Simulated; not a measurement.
# Sr3C: structure types compared, part 4 of 4

2 trial structures of Sr3C are relaxed, then compared.

DFT PBE, scalar-relativistic, plane waves, PAW. The steps go on from the part before.

### 9 Relaxing cell and atoms (candidate B)

Contents of input.yaml:

```yaml
crystal:
  lattice:
    - [5.4807972605, 0.0, 0.0]
    - [0.0, 5.4807972605, 0.0]
    - [0.0, 0.0, 5.4807972605]
  atoms:
    - { symbol: Sr, position: [0.5, 0.0, 0.0] }
    - { symbol: Sr, position: [0.0, 0.5, 0.0] }
    - { symbol: Sr, position: [0.0, 0.0, 0.5] }
    - { symbol: C, position: [0.0, 0.0, 0.0] }
basis:
  ecutwfc: 420
kpoints:
  mp_grid: { grid: [8, 8, 8] }
hamiltonian:
  xc: pbe
scf:
  occupations: { method: gaussian, width: 0.1 }
output:
  forces: true
  stress: true
  eigenvalues: true
relax:
  adjacent_minimum: "off"
  f_tol: 0.01
  max_steps: 80
  cell: { stress_tol: 0.05 }
```

Started as:

```
$ dft run input.yaml --threads 1 --pin off --max-ram 2560MiB --backend cpu --events-out ev --progress --plain --runs-dir out
```

The program printed:

```text
Warning: RAYON_NUM_THREADS=1 ignored (pool sized by the plan → 1); use --threads N
Engine: dft, x86_64-unknown-linux-gnu
Pseudopotentials: kind: paw
Pseudopotential: Sr, paw, valence charge 10, recommended cutoff 420 eV (normal), Sr.paw
Pseudopotential: C, paw, valence charge 4, recommended cutoff 420 eV (normal), C.paw
Functional definition: PBE
  parameter kappa = 0.804
  parameter beta = 0.06672455060314922
  exchange = pbe_x(kappa = kappa, mu = beta*pi^2/3)
  correlation = pbe_c(beta = beta)
Crystal: 4 atoms, lattice volume = 164.638 Å³
Basis set: ecut = 420 eV, 3191 PW (Γ), exchange–correlation on 80×80×80 points (8 copies of the dense FFT grid, shifted against one another)
Bands: 21, of which v1, the nominal top of the filled ones, is band 17 counted from 1 (16 counted from 0)
Symmetry: 48 space group operations
Space group: Pm-3m (ITA 221), of the structure as read, at distance tolerance 5.5e-5 Å
k-points: 35 of 512
Non-local potential: Sr, projectors of the file, l = 0: 3, l = 1: 2, l = 2: 2
Non-local potential: C, projectors of the file, l = 0: 2, l = 1: 2, l = 2: 1
PAW form: soft (Blöchl's): semilocal exchange-correlation on the pseudo side does not see the compensation charge
PAW one-centre angular grid: Sr, 110 points (default); XC on 64 Gauss nodes
PAW one-centre angular grid: C, 110 points (default); XC on 64 Gauss nodes
Initial density: superposition of atomic densities (neutral atoms: chi_scale 0, normalization atom), corrected by the library's trained network
Initial wavefunctions: pseudopotential atomic-orbital guess
Functional: x = pbe(κ = 0.804, μ = 0.2195149727645171), c = pbe(β = 0.06672455060314922)
SCF iter   1: F=—  HF=-10881.715307 eV  |F-HF|=—  |Δ(HF+E_count)|=         —  Δρ=4.11e-3  dr2=8.94e-2  ethr=1.77e-3  ⟨swp⟩=9.1  Hψ=4500  notcnv=0
preconditioner: auto → Kerker (q_TF=auto, 2.098 Å⁻¹)  [metal: Δε(μ)=0.033 eV  Ē_g=3.508 eV  σ=0.100 eV  W_gap=0.18  n_scr=26 (ndim 8)  ℏωp=9.2 eV  f_vac=0.000  D(μ)=2.42/eV (n_scr^D=18)]
SCF iter   2: F=—  HF=-10881.710140 eV  |F-HF|=—  |Δ(HF+E_count)|=   5.17e-3  Δρ=2.46e-3  dr2=1.55e-2  ethr=2.63e-4  ⟨swp⟩=2.0  Hψ=1181  notcnv=0
SCF iter   3: F=—  HF=-10881.709875 eV  |F-HF|=—  |Δ(HF+E_count)|=   2.66e-4  Δρ=1.23e-3  dr2=8.29e-3  ethr=4.57e-5  ⟨swp⟩=2.0  Hψ=901  notcnv=0
SCF iter   4: F=—  HF=-10881.709848 eV  |F-HF|=—  |Δ(HF+E_count)|=   2.63e-5  Δρ=5.46e-4  dr2=1.40e-3  ethr=2.44e-5  ⟨swp⟩=1.4  Hψ=750  notcnv=0
SCF iter   5: F=—  HF=-10881.709758 eV  |F-HF|=—  |Δ(HF+E_count)|=   8.99e-5  Δρ=1.59e-4  dr2=1.27e-4  ethr=4.10e-6  ⟨swp⟩=1.9  Hψ=778  notcnv=0
SCF iter   6: F=—  HF=-10881.709740 eV  |F-HF|=—  |Δ(HF+E_count)|=   1.79e-5  Δρ=3.47e-5  dr2=4.02e-6  ethr=3.73e-7  ⟨swp⟩=2.0  Hψ=823  notcnv=0
SCF iter   7: F=—  HF=-10881.709750 eV  |F-HF|=—  |Δ(HF+E_count)|=   9.35e-6  Δρ=1.17e-5  dr2=4.64e-7  ethr=1.18e-8  ⟨swp⟩=2.9  Hψ=1385  notcnv=0
SCF iter   8: F=-10881.709750 eV  HF=-10881.709750 eV  |F-HF|=9.79e-10  |Δ(HF+E_count)|=   1.18e-7  Δρ=2.76e-6  dr2=1.18e-8  ethr=2.94e-10  ⟨swp⟩=7.7  Hψ=4137  notcnv=0
SCF 1 converged in 8 iterations: F = -10881.709750 eV  dr2 = 1.18e-8
relax step   1: F+E_penalty+E_count = -10881.70974989 eV  Δ(F+E_penalty+E_count) = +0.000e0 eV  max|allowed force component| = 8.842e-30 eV/Å  Δτ_max = 0.0000 Å  P = +0.277 GPa  Ω = 164.638 Å³  (8 SCF iters, dr2 threshold 1.00e-7 eV, accepted)
Crystal: 4 atoms, lattice volume = 167.539 Å³
Basis set: ecut = 420 eV, 3239 PW (Γ), exchange–correlation on 80×80×80 points (8 copies of the dense FFT grid, shifted against one another)
Initial density: handed on by an earlier stage of this run
Initial wavefunctions: those handed on with the density
iter 1 solved again at ethr=8.05e-5 eV; its pass at ethr=3.10e-3 eV (dr2=2.74e-2 eV) is discarded
SCF iter   1: F=—  HF=-10881.713571 eV  |F-HF|=—  |Δ(HF+E_count)|=         —  Δρ=2.28e-3  dr2=2.73e-2  ethr=8.05e-5  ⟨swp⟩=1.1  Hψ=4163  notcnv=0
preconditioner: auto → Kerker (q_TF=auto, 2.091 Å⁻¹)  [metal: Δε(μ)=0.064 eV  Ē_g=3.519 eV  σ=0.100 eV  W_gap=0.34  n_scr=26 (ndim 8)  ℏωp=9.1 eV  f_vac=0.000  D(μ)=2.30/eV (n_scr^D=6)]
SCF iter   2: F=—  HF=-10881.711153 eV  |F-HF|=—  |Δ(HF+E_count)|=   2.42e-3  Δρ=1.30e-3  dr2=4.55e-3  ethr=8.02e-5  ⟨swp⟩=2.0  Hψ=897  notcnv=0
SCF iter   3: F=—  HF=-10881.710599 eV  |F-HF|=—  |Δ(HF+E_count)|=   5.55e-4  Δρ=2.95e-4  dr2=4.00e-4  ethr=1.34e-5  ⟨swp⟩=2.0  Hψ=896  notcnv=0
SCF iter   4: F=—  HF=-10881.710514 eV  |F-HF|=—  |Δ(HF+E_count)|=   8.45e-5  Δρ=6.48e-5  dr2=1.42e-5  ethr=1.18e-6  ⟨swp⟩=2.0  Hψ=903  notcnv=0
SCF iter   5: F=—  HF=-10881.710516 eV  |F-HF|=—  |Δ(HF+E_count)|=   2.06e-6  Δρ=3.03e-5  dr2=3.49e-6  ethr=4.18e-8  ⟨swp⟩=2.2  Hψ=1023  notcnv=0
SCF iter   6: F=-10881.710516 eV  HF=-10881.710516 eV  |F-HF|=2.50e-8  |Δ(HF+E_count)|=   2.48e-9  Δρ=4.53e-6  dr2=5.88e-8  ethr=5.66e-10  ⟨swp⟩=6.2  Hψ=4137  notcnv=0
SCF 2 converged in 6 iterations: F = -10881.710516 eV  dr2 = 5.88e-8
relax step   2: F+E_penalty+E_count = -10881.71051612 eV  Δ(F+E_penalty+E_count) = -7.662e-4 eV  max|allowed force component| = 2.276e-30 eV/Å  Δτ_max = 0.0000 Å  P = -0.126 GPa  Ω = 167.539 Å³  energy of the carried Pulay correction = -5.469e-4 eV  (6 SCF iters, dr2 threshold 1.92e-7 eV, accepted)
Crystal: 4 atoms, lattice volume = 166.621 Å³
iter 1 solved again at ethr=8.08e-6 eV; its pass at ethr=3.10e-3 eV (dr2=2.75e-3 eV) is discarded
SCF iter   1: F=—  HF=-10881.711329 eV  |F-HF|=—  |Δ(HF+E_count)|=         —  Δρ=7.24e-4  dr2=2.75e-3  ethr=8.08e-6  ⟨swp⟩=1.0  Hψ=3751  notcnv=0
preconditioner: auto → Kerker (q_TF=auto, 2.093 Å⁻¹)  [metal: Δε(μ)=0.054 eV  Ē_g=3.569 eV  σ=0.100 eV  W_gap=0.30  n_scr=26 (ndim 8)  ℏωp=9.1 eV  f_vac=0.000  D(μ)=2.48/eV (n_scr^D=18)]
SCF iter   2: F=—  HF=-10881.711072 eV  |F-HF|=—  |Δ(HF+E_count)|=   2.57e-4  Δρ=1.89e-4  dr2=2.51e-4  ethr=8.08e-6  ⟨swp⟩=1.7  Hψ=772  notcnv=0
SCF iter   3: F=—  HF=-10881.711049 eV  |F-HF|=—  |Δ(HF+E_count)|=   2.37e-5  Δρ=4.86e-5  dr2=1.15e-5  ethr=7.37e-7  ⟨swp⟩=1.9  Hψ=800  notcnv=0
SCF iter   4: F=—  HF=-10881.711059 eV  |F-HF|=—  |Δ(HF+E_count)|=   9.86e-6  Δρ=1.23e-5  dr2=7.27e-7  ethr=3.39e-8  ⟨swp⟩=2.0  Hψ=908  notcnv=0
iter 5 did not close the SCF: its close was put off for the readings that it lacked (scf_convergence_deferred on its scf_iter line)
SCF iter   5: F=-10881.711059 eV  HF=-10881.711059 eV  |F-HF|=1.57e-8  |Δ(HF+E_count)|=   3.26e-8  Δρ=4.05e-6  dr2=3.53e-8  ethr=2.14e-9  ⟨swp⟩=3.0  Hψ=1235  notcnv=0
SCF iter   6: F=-10881.711059 eV  HF=-10881.711059 eV  |F-HF|=1.82e-9  |Δ(HF+E_count)|=   1.67e-8  Δρ=1.23e-6  dr2=2.59e-9  ethr=1.04e-10  ⟨swp⟩=3.2  Hψ=3027  notcnv=0
SCF 3 converged in 6 iterations: F = -10881.711059 eV  dr2 = 2.59e-9
relax step   3: F+E_penalty+E_count = -10881.71105863 eV  Δ(F+E_penalty+E_count) = -5.425e-4 eV  max|allowed force component| = 4.294e-30 eV/Å  Δτ_max = 0.0000 Å  P = -0.002 GPa  Ω = 166.621 Å³  energy of the carried Pulay correction = -3.748e-4 eV  (6 SCF iters, dr2 threshold 3.99e-8 eV, accepted)
Initial wavefunctions: pseudopotential atomic-orbital guess (no wavefunctions were taken with the density)
iter 1 solved again at ethr=1.13e-6 eV; its pass at ethr=3.10e-3 eV (dr2=3.85e-4 eV) is discarded
SCF iter   1: F=—  HF=-10881.711453 eV  |F-HF|=—  |Δ(HF+E_count)|=         —  Δρ=1.78e-5  dr2=2.04e-7  ethr=1.13e-6  ⟨swp⟩=3.3  Hψ=6699  notcnv=0
eigensolver tolerance schedule: the retry pair's looser diagonalisation over-reported the residual by 1886.39 of it (diagonalisation noise at 2.22 of the residual, at the tolerance the schedule requests for it); recorded, not acted on — ethr = c·dr2/N_el stays at c = 1.0e-1
preconditioner: auto → Kerker (q_TF=auto, 2.093 Å⁻¹)  [metal: Δε(μ)=0.064 eV  Ē_g=3.558 eV  σ=0.100 eV  W_gap=0.35  n_scr=26 (ndim 8)  ℏωp=9.1 eV  f_vac=0.000  D(μ)=2.41/eV (n_scr^D=18)]
SCF iter   2: F=—  HF=-10881.711462 eV  |F-HF|=—  |Δ(HF+E_count)|=   8.97e-6  Δρ=8.39e-6  dr2=1.65e-8  ethr=6.00e-10  ⟨swp⟩=3.3  Hψ=1599  notcnv=0
SCF iter   3: F=—  HF=-10881.711462 eV  |F-HF|=—  |Δ(HF+E_count)|=   9.62e-8  Δρ=3.57e-6  dr2=4.07e-9  ethr=4.84e-11  ⟨swp⟩=2.0  Hψ=909  notcnv=0
SCF iter   4: F=—  HF=-10881.711462 eV  |F-HF|=—  |Δ(HF+E_count)|=   1.88e-8  Δρ=9.75e-7  dr2=4.54e-10  ethr=1.20e-11  ⟨swp⟩=2.0  Hψ=903  notcnv=0
iter 5 did not close the SCF: its close was put off for the readings that it lacked (scf_convergence_deferred on its scf_iter line)
SCF iter   5: F=-10881.711462 eV  HF=-10881.711462 eV  |F-HF|=1.46e-11  |Δ(HF+E_count)|=   1.46e-9  Δρ=1.46e-7  dr2=2.72e-11  ethr=1.33e-12  ⟨swp⟩=2.0  Hψ=911  notcnv=0
SCF iter   6: F=-10881.711462 eV  HF=-10881.711462 eV  |F-HF|=3.64e-12  |Δ(HF+E_count)|=  2.36e-11  Δρ=4.00e-8  dr2=3.09e-12  ethr=1.00e-12  ⟨swp⟩=5.2  Hψ=3504  notcnv=0
SCF 4 converged in 6 iterations: F = -10881.711462 eV  dr2 = 3.09e-12
relax step   4: F+E_penalty+E_count = -10881.71146210 eV  Δ(F+E_penalty+E_count) = -4.035e-4 eV  max|allowed force component| = 3.262e-30 eV/Å  Δτ_max = 0.0000 Å  P = +0.001 GPa  Ω = 166.621 Å³  stress off target by 8.10e-4 GPa  SCF on the basis re-selected at this cell (its energy is not comparable with the rows above)  (6 SCF iters)
basis re-selected at this cell: Δ(F+E_penalty+E_count) = -4.035e-4 eV, ΔP = +0.003 GPa vs the last step (what re-selecting the basis moved, of the pressure what is left beyond the Pulay correction that the steps carried, after the strain that the cell walked since its last selection, with what the two solves' SCF thresholds leave and, on support functions, any second-order correction that the steps lacked; it is no measure of the basis error at this ecutwfc). This SCF's stress stands 8.10e-4 GPa from its target on what of the cell is left free (relax.cell.stress_tol is 5.00e-2 GPa) and its largest allowed force component is 3.26e-30 eV/Å (relax.f_tol is 1.00e-2 eV/Å): within both
SCF converged after 6 iterations
Free energy (F): -10881.711462 eV
Harris-Foulkes:  -10881.711462 eV  (|F-HF|=3.64e-12)
Internal energy: -10881.699396 eV  (E = F + TS)
E sigma→0 (E₀):  -10881.705429 eV
Entropy (-TS):   -0.012066 eV (-3.016 meV/atom)
Fermi energy:    4.880780 eV
--- Per-component energies (eV) ---
  E_band       = -389.355912
  E_kinetic    = 813.720540
  E_local      = -2676.421872  (includes V_loc(G=0)·N_el)
  E_nonlocal   = 634.179673
  E_hartree    = 753.003733
  E_xc         = -563.547622
  E_vxc        = -539.695876  (∫ρ·V_xc dr)
  E_paw        = -8182.094577  (= ΣΔE_a)
  E_vpaw       = -127.145806  (= ΣTr[D̂ρ^β])
  E_aug_tail   = 0.000001  (compensation charges beyond the density's cutoff)
  E_ewald      = -1660.539273
  E_smearing   = -0.012066  (= −TS)
  E_closure    = 0.000000  (closes the sum)
  Σ components = -10881.711462   (vs F -10881.711462, Δ=0.00e0)
--- Forces (eV/Å), atoms counted from 1 ---
  atom   1  Sr    -0.00000000    -0.00000000     0.00000000
  atom   2  Sr     0.00000000     0.00000000    -0.00000000
  atom   3  Sr     0.00000000     0.00000000     0.00000000
  atom   4  C     -0.00000000     0.00000000    -0.00000000
  max |Σ_I F_I| component: 3.35e-30 eV/Å
--- Stress (GPa, compression-positive) ---
        0.000810       0.000000      -0.000000
        0.000000       0.000810      -0.000000
       -0.000000      -0.000000       0.000810
  P = ⅓ Tr σ = 0.0008 GPa (0.008 kbar)
--- Band table (eV; the first three rows and the last of 35) ---
  k-point 0: bands = ["-30.7757", "-30.7256", "-30.7256", "-12.9957", "-12.9957", "-12.9957", "-12.8732", "-12.8732", "-12.8732", "-12.4998", "-12.4998", "-12.4998", "-3.5429", "2.6585", "5.0280", "5.0280", "5.0280", "5.3618", "5.3618", "6.2370", "6.2370"]
  k-point 1: bands = ["-30.7740", "-30.7273", "-30.7256", "-12.9897", "-12.9897", "-12.9890", "-12.8754", "-12.8754", "-12.8741", "-12.5129", "-12.5039", "-12.5039", "-3.4916", "2.7308", "4.7178", "4.9672", "4.9672", "5.4404", "5.4692", "6.2788", "6.2934"]
  k-point 2: bands = ["-30.7693", "-30.7320", "-30.7256", "-12.9733", "-12.9733", "-12.9710", "-12.8824", "-12.8824", "-12.8764", "-12.5464", "-12.5142", "-12.5142", "-3.3625", "2.9122", "4.2409", "4.8445", "4.8445", "5.3333", "5.7733", "6.3880", "6.3880"]
  k-point 34: bands = ["-30.7420", "-30.7420", "-30.7420", "-13.0471", "-13.0471", "-13.0471", "-12.9665", "-12.7649", "-12.7649", "-12.7649", "-12.3976", "-12.3976", "-2.4327", "3.0038", "3.0038", "3.0038", "4.7280", "6.2312", "6.2312", "6.2312", "7.0471"]
--- Relaxed structure (3 steps of the walk, 3 accepted, 1 SCFs on fresh bases) ---
  F+E_penalty+E_count = -10881.71146210 eV   max|allowed force component| = 3.262e-30 eV/Å   (the final SCF, on the basis selected at the relaxed cell)
  cell:  # Å, volume = 166.6206 Å³
    - [5.502705323504024, 1.4444474582904269e-34, -1.2839532962581574e-34]
    - [2.728400754548584e-34, 5.502705323504024, -4.81482486096809e-35]
    - [-1.2839532962581574e-34, -4.81482486096809e-35, 5.502705323504024]
  atoms:
    - { symbol: Sr, position: [0.5, 2.664746415961919e-48, 5.992338480026703e-48] }
    - { symbol: Sr, position: [2.1307280268854984e-47, 0.5, -1.797768363125763e-47] }
    - { symbol: Sr, position: [-1.0653105581485473e-46, -1.0652971943249969e-47, 0.5] }
    - { symbol: C, position: [-2.7165383931922548e-46, -9.321455270757736e-47, 1.3982182906136605e-47] }
```

It took 23 s on 1 thread of Intel Xeon Platinum 8488C (Sapphire Rapids), shared host; peak memory 0.47 GiB.

Relaxation path:

| step | energy from step 1 (eV/cell) | largest force component (eV/Å) | pressure (GPa) | volume (Å³) |
| --- | --- | --- | --- | --- |
| 1 | 0.0000 | 0.0000 | 0.28 | 164.64 |
| 2 | -0.0008 | 0.0000 | -0.13 | 167.54 |
| 3 | -0.0013 | 0.0000 | 0.00 | 166.62 |
| 4 | -0.0017 | 0.0000 | 0.00 | 166.62 |

Step 1 is the start. Step 4 repeats the geometry before it on a plane-wave basis chosen anew for that cell, so its energy need not be comparable with the rows above.

|  | before | after | change |
| --- | --- | --- | --- |
| a (Å) | 5.481 | 5.503 | +0.4 % |
| b (Å) | 5.481 | 5.503 | +0.4 % |
| c (Å) | 5.481 | 5.503 | +0.4 % |
| volume (Å³/atom) | 41.16 | 41.66 | +1.2 % |
| shortest distance (Å) | 2.740 | 2.751 | +0.4 % |
| space group (0.01 Å) | Pm-3m | Pm-3m | same |

The run keeps the 48 symmetry operations of the start, so it could not have lowered the symmetry.

### 10 The same system, input altered

input.yaml: that of step 9 with these lines changed.

```diff
@@ -18,6 +18,7 @@
   occupations: { method: gaussian, width: 0.1 }
+  convergence: { dr2_threshold: 0.0001 }
 output:
   forces: true
+  eigenvalues: true
   stress: true
-  eigenvalues: true
 relax:
```

Started as:

```
$ dft run input.yaml --threads 1 --pin off --max-ram 2560MiB --backend cpu --events-out ev --progress --plain --runs-dir out
```

The program printed, cut to the lines that bear on the results:

```text
Warning: scf.convergence.dr2_threshold = 1e-4 eV is looser than this run's default, which is 1e-7 eV or tighter. The error in the forces grows as the threshold's square root, so leave the key out unless less accurate forces are enough
Warning: relax.cell: scf.convergence.dr2_threshold = 1e-4 eV is looser than the 4e-10 eV advised for a relaxation that steers and ends on the stress (1e-10 eV for each atom of the cell: 4). What an SCF threshold leaves in a stress goes as its square root, and in the free energy as the [...]
Warning: RAYON_NUM_THREADS=1 ignored (pool sized by the plan → 1); use --threads N
[...]
[... 1 set-up line as earlier in the session ...]
[...]
--- Relaxed structure (3 steps of the walk, 3 accepted, 1 SCFs on fresh bases) ---
  F+E_penalty+E_count = -10881.71146193 eV   max|allowed force component| = 2.777e-30 eV/Å   (the final SCF, on the basis selected at the relaxed cell)
  cell:  # Å, volume = 166.6215 Å³
    - [5.50271529756922, 3.209883240645393e-34, -1.6049416203226973e-35]
    - [6.419766481290786e-35, 5.50271529756922, 1.6049416203226965e-35]
    - [1.7654357823549661e-34, 1.6049416203226965e-35, 5.50271529756922]
  atoms:
    - { symbol: Sr, position: [0.5, 2.1831142152033054e-47, -1.0652971943249969e-47] }
    - { symbol: Sr, position: [-4.26125559641774e-47, 0.5, -3.195924992533867e-47] }
    - { symbol: Sr, position: [-2.6727647100921956e-51, 3.247943675704036e-47, 0.5] }
    - { symbol: C, position: [-3.941643943063271e-46, 2.981617277454427e-47, 2.1306183476017688e-47] }
```

Wall time 23 s (1 thread of Intel Xeon Platinum 8488C (Sapphire Rapids), shared host); peak memory 0.46 GiB.

### 11 Checking the result

The run converged and reported no error, with warnings (force scf threshold loose, stress scf threshold loose). Its log warns: «scf.convergence.dr2_threshold = 1e-4 eV is looser than this run's default, which is 1e-7 eV or tighter. The error in the forces grows as the threshold's square root ...»

The threshold asked is loose, but the program put off the close and ended at dr2 = 2.8e-12, so little accuracy was lost here.

To undo it: delete scf.convergence.dr2_threshold (the default then holds).

| run | ending | energy change | pressure (GPa) | gap (eV) | force (eV/Å) | cycles | time |
| --- | --- | --- | --- | --- | --- | --- | --- |
| step 9 | converged | 0 | 0.0 | 0.00 | 0.00 | - | 23 s |
| altered | converged | 0.0 meV/atom | 0.0 | 0.00 | 0.00 | - | 23 s |

Same state: the changed convergence setting leaves the energy within 0.5 meV/atom.

### 12 Results

This closing draws on all 4 parts.

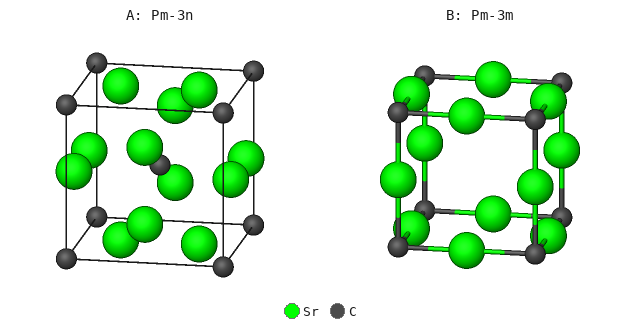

The relaxed structures, one cell each, at one scale.

Formation energies count from the elements, computed with the same settings in runs not shown here.

```
candidate                            start  space group at the end  atoms  volume (Å³/atom)  energy above the lowest (meV/atom)  gap on the mesh (eV)  formation energy (eV/atom)
        B  anti-ReO3 type (Pm-3m, No. 221)                   Pm-3m      4             41.66                                 0.0                  0.00                      +0.476
        A        A15 type (Pm-3n, No. 223)                   Pm-3n      8             31.25                               857.0                  0.00                      +1.333
```

What this shows: B (Pm-3m) is lowest, 857 meV/atom under A. The ranking holds among these candidates alone. The lowest formation energy here, +0.48 eV/atom, is positive, so the elements lie lower than the structures tried; another structure of the compound can lie lower.
